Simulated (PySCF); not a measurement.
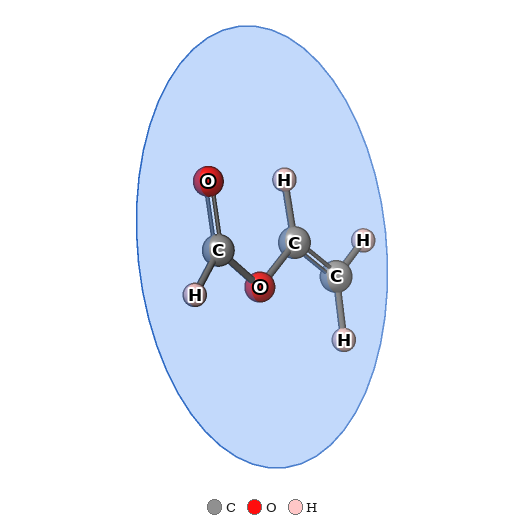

All proper rotation axes (lines) and mirror planes (discs) of the structure are drawn in. Depth is shown by fading: the farther an atom, the more it takes the colour of the background. The geometry was computed by an optimisation with PBE0-D3(BJ)/def2-SVP. No frequency run is at hand to confirm it as a minimum.

Name the symmetry elements and the point group.

Answer. It has 1 mirror plane. Point group Cs. The group has 2 operations. The geometry is achiral, and symmetry allows a dipole moment.

Time and hardware: the PBE0-D3(BJ)/def2-SVP geometry optimisation behind this needed 35 s of wall time on one thread of Intel Xeon Platinum 8259CL. Shared host.
